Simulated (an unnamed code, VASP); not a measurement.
**Ti35Cr in two plane-wave programs**

Aim: how closely do two programs agree when they are given the same cell, functional and k mesh? The structure shown is the end of the VASP relaxation below.

Main program and level: unnamed code; plane waves, with VASP 6.6.1 beside it; single point at PBEsol.

In doubt: too few empty bands were carried, so the values of those runs are not to be relied on.

## Step 1: The starting structure

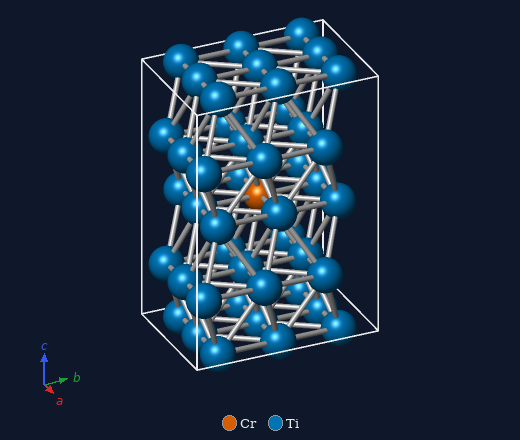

Start, viewed slightly off an axis; chromium orange, titanium blue. Some periodic images of atoms are drawn too.

The cell holds 36 atoms: 1 Cr and 35 Ti. Cell: a = 8.664 Å, b = 8.664 Å, c = 9.159 Å, α = 90.0°, β = 90.0°, γ = 120.0°. It derives from Ti. Nearest the centre at fractional (0.000, 0.000, 0.000): Cr1 at 0.00 Å, Ti20 at 2.80 Å, Ti35 at 2.80 Å, Ti24 at 2.80 Å, Ti23 at 2.80 Å, Ti19 at 2.80 Å, Ti36 at 2.80 Å, Ti3 at 2.87 Å.

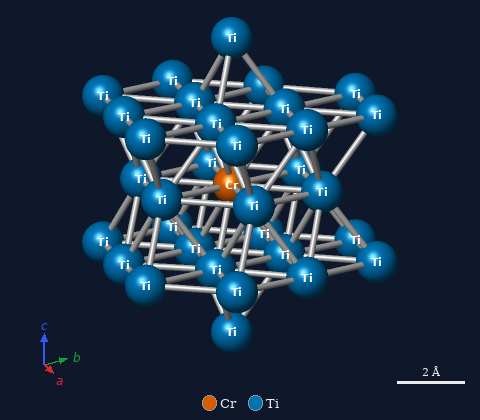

The atoms within 5 Å of the centre.

## Step 2: VASP: relaxation, PBEsol

This run makes the geometry at which the two programs are then compared.

Lines of VASP's logs that name or quote its potential files are left out.

INCAR

```
SYSTEM = Ti35Cr
PREC = Normal
ENCUT = 300
EDIFF = 1E-05
NELM = 120
ISMEAR = 1
SIGMA = 0.2
LREAL = Auto
ALGO = Fast
GGA = PS
ISPIN = 2
MAGMOM = 0.6 0 0 0 0 0 0 0 0 0 0 0 0 0 0 0 0 0 0 0 0 0 0.6 0.6 0 0 0 0 0 0 0 0 0 0 0 0.6
LASPH = .TRUE.
LMAXMIX = 4
LORBIT = 11
LWAVE = .FALSE.
LCHARG = .TRUE.
KPAR = 4
NCORE = 2
IBRION = 2
NSW = 50
ISIF = 2
EDIFFG = -0.03
POTIM = 0.4
MAXMIX = 40
ISYM = 2
```

POSCAR

```
Ti35Cr
1.0
    8.6637890982      0.0000000000      0.0000000000
   -4.3318945491      7.5030614523      0.0000000000
    0.0000000000      0.0000000000      9.1594245264
Cr Ti
1 35
Direct
    0.0000000000      0.0000000000      0.0000000000
    0.0000000000      0.0000000000      0.5000000000
    0.0000000000      0.3333333300      0.0000000000
    0.0000000000      0.3333333300      0.5000000000
    0.0000000000      0.6666666700      0.0000000000
    0.0000000000      0.6666666700      0.5000000000
    0.3333333300      0.0000000000      0.0000000000
    0.3333333300      0.0000000000      0.5000000000
    0.3333333300      0.3333333300      0.0000000000
    0.3333333300      0.3333333300      0.5000000000
    0.3333333300      0.6666666700      0.0000000000
    0.3333333300      0.6666666700      0.5000000000
    0.6666666700      0.0000000000      0.0000000000
    0.6666666700      0.0000000000      0.5000000000
    0.6666666700      0.3333333300      0.0000000000
    0.6666666700      0.3333333300      0.5000000000
    0.6666666700      0.6666666700      0.0000000000
    0.6666666700      0.6666666700      0.5000000000
    0.1111111100      0.2222222200      0.2500000000
    0.1111111100      0.2222222200      0.7500000000
    0.1111111100      0.5555555600      0.2500000000
    0.1111111100      0.5555555600      0.7500000000
    0.1111111100      0.8888888900      0.2500000000
    0.1111111100      0.8888888900      0.7500000000
    0.4444444400      0.2222222200      0.2500000000
    0.4444444400      0.2222222200      0.7500000000
    0.4444444400      0.5555555600      0.2500000000
    0.4444444400      0.5555555600      0.7500000000
    0.4444444400      0.8888888900      0.2500000000
    0.4444444400      0.8888888900      0.7500000000
    0.7777777800      0.2222222200      0.2500000000
    0.7777777800      0.2222222200      0.7500000000
    0.7777777800      0.5555555600      0.2500000000
    0.7777777800      0.5555555600      0.7500000000
    0.7777777800      0.8888888900      0.2500000000
    0.7777777800      0.8888888900      0.7500000000
```

KPOINTS

```
Automatic mesh
0
Gamma
5 5 4
0 0 0
```

The projector-augmented-wave data sets are Cr and Ti (PBE family, release 64).

On the command line:

```sh
$ mpirun -np 8 vasp_std
```

Numbers of over 12 decimals in the logs are rounded to 6 here.

Output:

```text
[banner, memory and clock lines left out]
running    8 mpi-ranks, on    1 nodes
[...]
|                                                                             |
|               ----> ADVICE to this user running VASP <----                  |
|                                                                             |
|     You enforced a specific xc type in the INCAR file but a different       |
|     [... a line on the potential file left out ...]
|     I HOPE YOU KNOW WHAT YOU ARE DOING!                                     |
|                                                                             |

 LDA part: xc-table for (Slater+PW92), standard interpolation
 POSCAR, INCAR and KPOINTS ok, starting setup
[...]
entering main loop
       N       E                     dE             d eps       ncg     rms          rms(c)
DAV:   1     0.442642881606E+03    0.44264E+03   -0.32465E+04 18972   0.886E+02
DAV:   2    -0.229110560660E+03   -0.67175E+03   -0.65007E+03 18972   0.244E+02
DAV:   3    -0.330840298154E+03   -0.10173E+03   -0.95234E+02 30240   0.830E+01
DAV:   4    -0.339685996904E+03   -0.88457E+01   -0.85185E+01 30280   0.267E+01
[...]
RMM:  41    -0.299134834405E+03    0.13236E-04    0.11006E-04  7034   0.308E-03    0.179E-03
RMM:  42    -0.299134822741E+03    0.11664E-04    0.10461E-04  6587   0.279E-03    0.210E-03
RMM:  43    -0.299134813410E+03    0.93307E-05    0.86801E-05  6055   0.273E-03
   1 F= -.29913481E+03 E0= -.29915789E+03  d E =-.299135E+03  mag=     2.7646
[... from here on, the cycles between the ionic steps are left out ...]
   2 F= -.29915694E+03 E0= -.29918108E+03  d E =-.221254E-01  mag=     2.7726
   3 F= -.29918706E+03 E0= -.29920992E+03  d E =-.522496E-01  mag=     2.7170
   4 F= -.29918708E+03 E0= -.29920996E+03  d E =-.522633E-01  mag=     2.7149
   5 F= -.29918968E+03 E0= -.29921254E+03  d E =-.260516E-02  mag=     2.7052
 trial-energy change:   -0.002605  1 .order   -0.002567   -0.003410   -0.001723
 step:   3.2852(harm=  3.2852)  dis= 0.00812  next Energy=  -299.190524 (dE=-0.345E-02)
 reached required accuracy - stopping structural energy minimisation
```

Parts of OUTCAR (step 2):

```text
  Total       -2.9523239     -2.9524615     -4.6137570      0.0002349      0.0001426     -0.0000310
  in kB       -7.9443801     -7.9447504    -12.4151148      0.0006321      0.0003838     -0.0000834
  external PRESSURE =      -9.4347484 kB  Pullay stress =       0.0000000 kB

 POSITION                                       TOTAL-FORCE (eV/Angst)
 -----------------------------------------------------------------------------------
      8.66379      0.00000      0.00000        -0.000096     -0.000289     -0.000174
      0.00000      0.00000      4.57971         0.000446     -0.000552      0.000269
      7.20877      2.46828      0.00000        -0.008573      0.021361     -0.000072
     -1.43728      2.50025      4.57971         0.022920      0.017896      0.000024
      5.74199      5.00883      0.00000         0.014225     -0.017702     -0.000009
     -2.88526      5.00821      4.57971         0.026933      0.011672      0.000010
      2.86511      0.02594      0.00001         0.022551     -0.003164     -0.000287
     -1.44797      7.49766      4.57971         0.003185     -0.028945      0.000264
      1.45502      2.46828      0.00000         0.008835      0.022022     -0.000143
      1.43728      2.50025      4.57971        -0.022771      0.017924      0.000122
     -0.00000      5.00205      0.00000         0.000751     -0.000393     -0.000021
      0.00000      5.00204      4.57971         0.000078     -0.000211      0.000008
      5.79868      0.02594      0.00000        -0.022476     -0.003544     -0.000143
      1.44797      7.49766      4.57971        -0.003614     -0.028854      0.000119
[...]
-----------------------------------------------------------------------------------
    total drift:                                0.000044     -0.000190     -0.000023

  FREE ENERGIE OF THE ION-ELECTRON SYSTEM (eV)
  ---------------------------------------------------
  free  energy   TOTEN  =      -299.1896818882 eV

  energy  without entropy=     -299.2582492207  energy(sigma->0) =     -299.21253767

 reached required accuracy - stopping structural energy minimisation

 magnetization (x)
# of ion       s       p       d       tot
------------------------------------------
    1        0.027   0.038   2.244   2.310
    2        0.002   0.016   0.116   0.134
    3       -0.004  -0.004  -0.003  -0.011
    4        0.001   0.004   0.033   0.038
    5       -0.004  -0.004  -0.003  -0.011
    6        0.001   0.004   0.033   0.038
    7       -0.004  -0.004  -0.003  -0.011
    8        0.001   0.004   0.033   0.038
    9       -0.004  -0.004  -0.003  -0.011
   10        0.001   0.004   0.033   0.038
   11        0.002   0.010   0.029   0.041
   12        0.001   0.006   0.014   0.020
   13       -0.004  -0.004  -0.003  -0.010
[...]
--------------------------------------------------
tot         -0.002   0.122   2.442   2.562

[... 1 further part left out ...]
```

[end of part 1 of 2]

[Lines on the potential files, build, host, timing and source positions are cut from VASP's logs without a mark.]

[Logs are printed without paths, hosts, clocks, repeated set-up lines and the standing remarks that a program may print on its own settings, such as how far it seeks lower states.]

[Hosts, paths, dates, database ids (printed as entryN), source tags and the programs' standing remarks are cut or masked in the printed files.]
